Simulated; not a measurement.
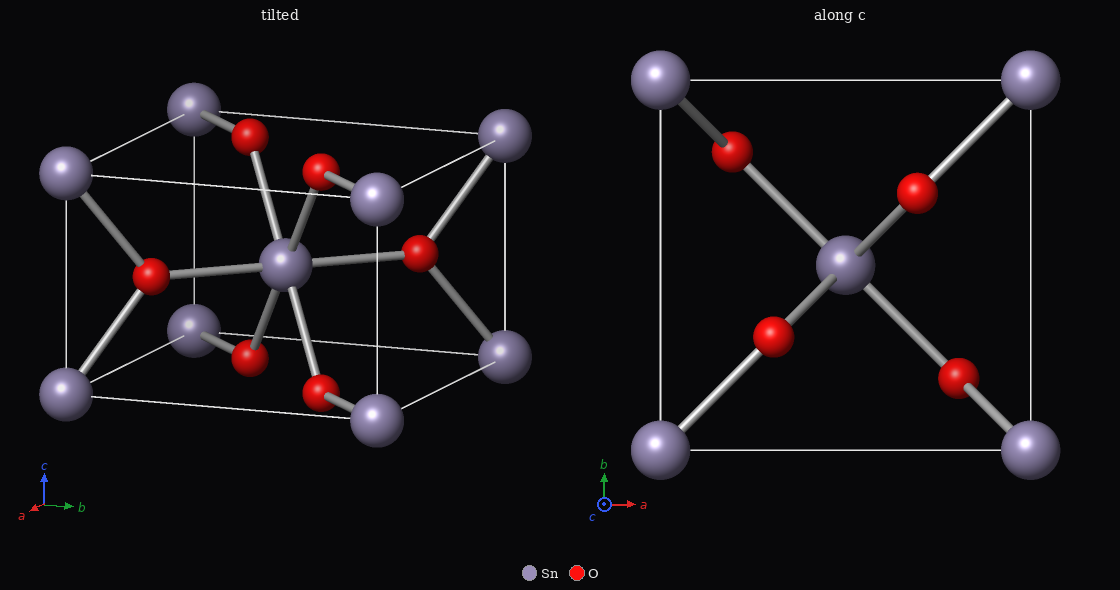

Shown here is a ball-and-stick view of the crystal, taken slightly off an axis and along the c axis. The lines enclose the conventional unit cell; boundary atoms appear with their images.

SnO₂, space group P4_2/mnm (No. 136), a = 4.76 Å, b = 4.76 Å, c = 3.20 Å, α = 90.00°, β = 90.00°, γ = 90.00°.

Method used: DFT, r2SCAN, plane waves, PAW. It ran with 500 eV cutoff, 4×4×6 k-points, no spin polarisation.

**Does it come out as a metal, or with a gap?**

A semiconductor at this level, with a gap of 1.77 eV, direct.

**Give the high-frequency dielectric constant.**

ε∞ averages 4.1.

Provenance: a structure type filled with these elements by a generator (whether the compound takes this form wasn't checked). Earlier steps of the study may have refined or changed the cell and positions. The program was used for an electronic-structure calculation on it.

Time and hardware: the run behind this (6 atoms in its input) took 24 s of wall time on one NVIDIA H100 GPU, with 2 threads of AMD EPYC 7R13 (Zen 3). The host was shared with other jobs. The program was a development build.
